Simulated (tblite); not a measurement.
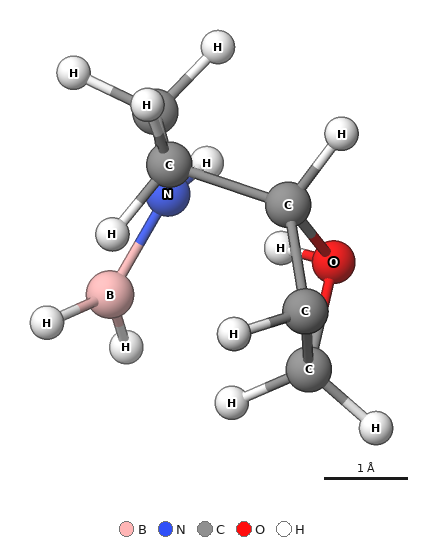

Fig. 1: The starting structure (ball-and-stick view, seen at a tilt).

# Run report: C5H12BNO, saddle-point search

C5H12BNO, computed with GFN2-xTB saddle search (eigenvector following) and harmonic vibrations, gas phase (tblite 0.8.0).

Input file:
```
{"job": {"xc": "GFN2-xTB", "basis": "xTB", "kind": "saddle"}, "charge": 0, "multiplicity": 1}
B     -2.064508     0.300406    -0.720476
N     -1.466577     0.830050     0.435147
C     -0.835671     0.074550     1.523925
C      0.239767    -0.879273     0.989519
C      1.470166    -0.156059     0.411880
C      2.168086    -0.739196    -0.818307
C      1.260548     0.180221    -1.628036
O      1.038502     1.000994    -0.420867
H     -2.589286     1.053559    -1.447715
H     -2.051269    -0.849616    -0.926138
H      0.263666    -0.167735    -1.990002
H      0.054358     1.133680    -0.261462
H     -1.686121     1.779483     0.701240
H     -0.380158     0.782802     2.224568
H     -1.592027    -0.500334     2.068994
H      0.583785    -1.530580     1.792679
H     -0.199980    -1.512167     0.218166
H      2.099228     0.219874     1.228727
H      1.970296    -1.806991    -0.966182
H      1.717196     0.786331    -2.415659
```

The first line tells a small driver script what to run in tblite; the rest is the geometry in Å.

Machine: 1 CPU thread, shared host.

Launched with:
```bash
OMP_NUM_THREADS=1 python <driver script> task.json out
```

The program's output:
```
step      E/eV     max force
  0    -677.64491   0.0164
  1    -677.64778   0.0398
  2    -677.64662   0.0136
  3    -677.64789   0.0139
  4    -677.64787   0.0095
  5    -677.64787   0.0014
lowest wavenumbers (cm-1): -46.2 141.4 193.8 243.1 278.7 291.4
```

Trajectory as extended XYZ (Å, eV, eV/Å), 6 frames, from step=0 to step=5:
```
20
Properties=species:S:1:pos:R:3:forces:R:3 step=0 energy=-677.64491
B    -2.0645    0.3004   -0.7205    0.0040   0.0050   0.0000
N    -1.4666    0.8301    0.4351    0.0020   0.0010   0.0030
C    -0.8357    0.0746    1.5239   -0.0030  -0.0040   0.0020
C     0.2398   -0.8793    0.9895    0.0020   0.0010   0.0020
C     1.4702   -0.1561    0.4119   -0.0010   0.0040  -0.0010
C     2.1681   -0.7392   -0.8183   -0.0020   0.0010   0.0000
C     1.2605    0.1802   -1.6280   -0.0030  -0.0030  -0.0020
O     1.0385    1.0010   -0.4209   -0.0030   0.0000  -0.0050
H    -2.5893    1.0536   -1.4477    0.0140   0.0080  -0.0030
H    -2.0513   -0.8496   -0.9261   -0.0030   0.0040   0.0020
H     0.2637   -0.1677   -1.9900   -0.0030  -0.0050  -0.0010
H     0.0544    1.1337   -0.2615   -0.0040  -0.0020  -0.0040
H    -1.6861    1.7795    0.7012    0.0070   0.0010   0.0040
H    -0.3802    0.7828    2.2246   -0.0090  -0.0080   0.0100
H    -1.5920   -0.5003    2.0690   -0.0050  -0.0110  -0.0080
H     0.5838   -1.5306    1.7927    0.0070   0.0050   0.0030
H    -0.2000   -1.5122    0.2182    0.0040  -0.0030   0.0040
H     2.0992    0.2199    1.2287   -0.0010   0.0090  -0.0040
H     1.9703   -1.8070   -0.9662    0.0000   0.0010   0.0040
H     1.7172    0.7863   -2.4157   -0.0040  -0.0050  -0.0040
20
Properties=species:S:1:pos:R:3:forces:R:3 step=1 energy=-677.64778
B    -2.0392    0.3244   -0.7305   -0.0030   0.0020  -0.0050
N    -1.4539    0.8354    0.4420   -0.0040  -0.0020   0.0090
C    -0.8475    0.0548    1.5265   -0.0080   0.0020   0.0170
C     0.2524   -0.8737    0.9938   -0.0040   0.0020   0.0070
C     1.4720   -0.1365    0.4102   -0.0020   0.0020  -0.0050
C     2.1652   -0.7285   -0.8181   -0.0090  -0.0070  -0.0090
C     1.2327    0.1614   -1.6302    0.0050   0.0010  -0.0020
O     1.0295    1.0057   -0.4360   -0.0020  -0.0060  -0.0070
H    -2.5231    1.0950   -1.4693    0.0090  -0.0150   0.0140
H    -2.0591   -0.8270   -0.9305   -0.0030   0.0130   0.0000
H     0.2271   -0.2023   -1.9582    0.0160   0.0090   0.0060
H     0.0458    1.1392   -0.2633    0.0030  -0.0010  -0.0010
H    -1.6560    1.7871    0.7136    0.0020  -0.0070   0.0010
H    -0.4222    0.7451    2.2641   -0.0160  -0.0230  -0.0250
H    -1.6128   -0.5489    2.0289    0.0270   0.0230  -0.0180
H     0.6100   -1.5144    1.8001   -0.0020   0.0030  -0.0030
H    -0.1751   -1.5195    0.2257    0.0030   0.0040   0.0040
H     2.0998    0.2539    1.2210   -0.0020  -0.0010  -0.0030
H     1.9910   -1.8030   -0.9451    0.0010   0.0130   0.0010
H     1.6633    0.7517   -2.4448   -0.0090  -0.0140   0.0190
20
Properties=species:S:1:pos:R:3:forces:R:3 step=2 energy=-677.64662
B    -2.0460    0.3040   -0.7292    0.0030   0.0030   0.0000
N    -1.4588    0.8305    0.4348    0.0030   0.0010  -0.0010
C    -0.8400    0.0687    1.5256    0.0000  -0.0030  -0.0030
C     0.2455   -0.8772    0.9969    0.0020  -0.0010  -0.0010
C     1.4707   -0.1515    0.4104    0.0010   0.0010   0.0000
C     2.1573   -0.7393   -0.8239    0.0010   0.0040   0.0040
C     1.2460    0.1794   -1.6281   -0.0030  -0.0020   0.0010
O     1.0361    1.0041   -0.4220    0.0000   0.0020  -0.0020
H    -2.5536    1.0613   -1.4641    0.0060   0.0080  -0.0040
H    -2.0445   -0.8470   -0.9293   -0.0020   0.0000   0.0000
H     0.2435   -0.1660   -1.9792   -0.0070  -0.0060   0.0010
H     0.0517    1.1365   -0.2556   -0.0030   0.0000  -0.0010
H    -1.6771    1.7800    0.7014    0.0030   0.0030   0.0020
H    -0.3979    0.7719    2.2392   -0.0020   0.0000   0.0100
H    -1.6006   -0.5156    2.0542   -0.0080  -0.0110  -0.0010
H     0.5962   -1.5187    1.8052    0.0030   0.0020   0.0000
H    -0.1897   -1.5206    0.2316    0.0030  -0.0010   0.0010
H     2.1061    0.2257    1.2215    0.0000   0.0050  -0.0010
H     1.9586   -1.8072   -0.9672    0.0020  -0.0040   0.0030
H     1.6966    0.7810   -2.4223   -0.0020   0.0000  -0.0080
20
Properties=species:S:1:pos:R:3:forces:R:3 step=3 energy=-677.64789
B    -2.0429    0.3234   -0.7283   -0.0020   0.0010  -0.0010
N    -1.4557    0.8350    0.4424   -0.0020   0.0000   0.0030
C    -0.8471    0.0557    1.5263   -0.0030   0.0010   0.0070
C     0.2515   -0.8737    0.9935   -0.0010   0.0030   0.0030
C     1.4716   -0.1374    0.4099   -0.0010   0.0020  -0.0010
C     2.1660   -0.7298   -0.8175   -0.0010  -0.0040  -0.0050
C     1.2366    0.1623   -1.6308    0.0010  -0.0010  -0.0020
O     1.0298    1.0050   -0.4364   -0.0030  -0.0020   0.0000
H    -2.5290    1.0931   -1.4655    0.0030  -0.0040   0.0030
H    -2.0616   -0.8275   -0.9292    0.0000   0.0050   0.0000
H     0.2328   -0.2002   -1.9632    0.0050   0.0020   0.0020
H     0.0460    1.1377   -0.2656    0.0020   0.0000  -0.0010
H    -1.6573    1.7869    0.7138    0.0020  -0.0050   0.0000
H    -0.4207    0.7466    2.2615   -0.0050  -0.0080  -0.0070
H    -1.6110   -0.5465    2.0308    0.0090   0.0080  -0.0070
H     0.6087   -1.5145    1.7997    0.0010  -0.0010   0.0010
H    -0.1763   -1.5191    0.2256    0.0000   0.0000  -0.0010
H     2.0991    0.2531    1.2208   -0.0010   0.0000  -0.0010
H     1.9892   -1.8036   -0.9457    0.0010   0.0070   0.0010
H     1.6706    0.7536   -2.4422   -0.0030  -0.0060   0.0060
20
Properties=species:S:1:pos:R:3:forces:R:3 step=4 energy=-677.64787
B    -2.0277    0.3180   -0.7381    0.0010  -0.0020  -0.0030
N    -1.4496    0.8340    0.4368    0.0020  -0.0020   0.0020
C    -0.8466    0.0572    1.5255   -0.0010   0.0010   0.0010
C     0.2536   -0.8739    0.9989    0.0000  -0.0020   0.0000
C     1.4734   -0.1403    0.4104    0.0000   0.0000  -0.0020
C     2.1552   -0.7313   -0.8245   -0.0040  -0.0010   0.0000
C     1.2247    0.1676   -1.6266    0.0020   0.0030  -0.0010
O     1.0328    1.0079   -0.4283    0.0000   0.0000  -0.0060
H    -2.5101    1.0855   -1.4802    0.0020  -0.0030   0.0040
H    -2.0483   -0.8337   -0.9337   -0.0030   0.0030   0.0000
H     0.2139   -0.1875   -1.9495    0.0060   0.0040   0.0020
H     0.0491    1.1431   -0.2517    0.0000  -0.0010   0.0000
H    -1.6594    1.7843    0.7069   -0.0020   0.0030   0.0010
H    -0.4232    0.7493    2.2610   -0.0030  -0.0030  -0.0040
H    -1.6127   -0.5438    2.0278    0.0040   0.0020  -0.0020
H     0.6107   -1.5098    1.8090   -0.0010   0.0010  -0.0010
H    -0.1737   -1.5240    0.2345    0.0010   0.0010   0.0010
H     2.1086    0.2432    1.2184    0.0010   0.0010   0.0010
H     1.9755   -1.8038   -0.9554    0.0010  -0.0010  -0.0010
H     1.6539    0.7579   -2.4413   -0.0050  -0.0040   0.0070
20
Properties=species:S:1:pos:R:3:forces:R:3 step=5 energy=-677.64787
B    -2.0317    0.3194   -0.7355    0.0000  -0.0010  -0.0010
N    -1.4510    0.8343    0.4382    0.0000   0.0000   0.0000
C    -0.8469    0.0567    1.5255    0.0000   0.0000   0.0000
C     0.2532   -0.8737    0.9975    0.0000   0.0000   0.0000
C     1.4730   -0.1394    0.4103    0.0000   0.0000   0.0000
C     2.1579   -0.7310   -0.8227    0.0000   0.0000   0.0000
C     1.2278    0.1662   -1.6275    0.0000   0.0000   0.0000
O     1.0320    1.0072   -0.4305    0.0000   0.0000   0.0000
H    -2.5144    1.0875   -1.4764    0.0000   0.0000   0.0000
H    -2.0533   -0.8321   -0.9318    0.0000   0.0010   0.0000
H     0.2189   -0.1906   -1.9527    0.0000   0.0000   0.0000
H     0.0483    1.1417   -0.2554    0.0000   0.0000   0.0000
H    -1.6584    1.7851    0.7086    0.0000   0.0000   0.0000
H    -0.4231    0.7482    2.2612    0.0000   0.0000   0.0000
H    -1.6122   -0.5449    2.0278    0.0000   0.0000   0.0000
H     0.6103   -1.5108    1.8066    0.0000   0.0000   0.0000
H    -0.1740   -1.5227    0.2322    0.0000   0.0000   0.0000
H     2.1063    0.2460    1.2189    0.0000   0.0000   0.0000
H     1.9792   -1.8037   -0.9529    0.0000   0.0000   0.0000
H     1.6580    0.7565   -2.4413    0.0000   0.0000   0.0000
```

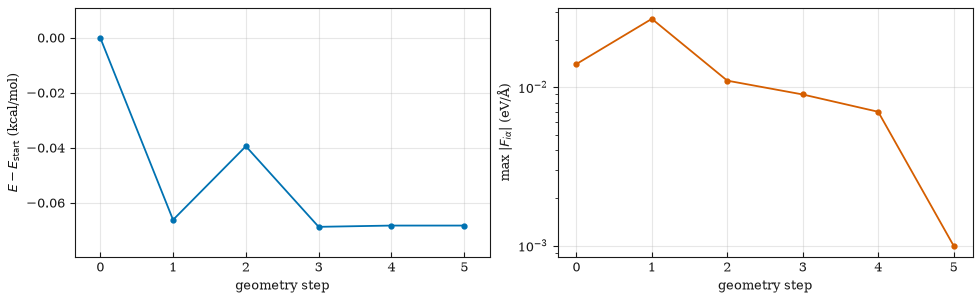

Fig. 2: Progress of the saddle-point search, step by step (steps are counted from 0).

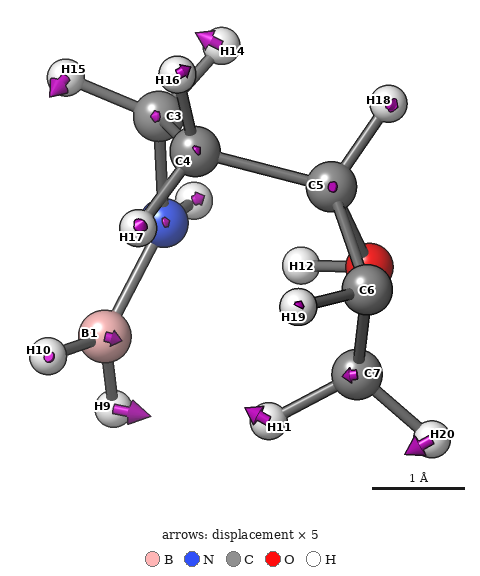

Fig. 3: The starting structure with the displacements as pink arrows, magnified 5 times (ball-and-stick view, seen at a tilt). The two geometries are laid on each other by the best rigid fit. The atom that moves furthest after the best rigid fit is H9 (0.087 Å). Largest moves by element: H 0.087 Å, B 0.041 Å, C 0.036 Å, N 0.016 Å, O 0.013 Å. Over 5 geometry steps the energy falls by 0.07 kcal/mol. Largest force component: 0.014 eV/Å at the start, 0.001 eV/Å at the end. (Atoms are counted from 1 in the order of the input.)

Summary:

```json
{"quantity": "outcome", "value": "converged"}
{"quantity": "total energy", "value": "−677.6479 eV"}
{"quantity": "point group", "value": "C1"}
{"quantity": "wall time", "value": "2.1 s"}
{"quantity": "peak memory", "value": "0.2 GiB"}
```

Hardware: one thread of Arm Neoverse V2. The machine was shared with other jobs.
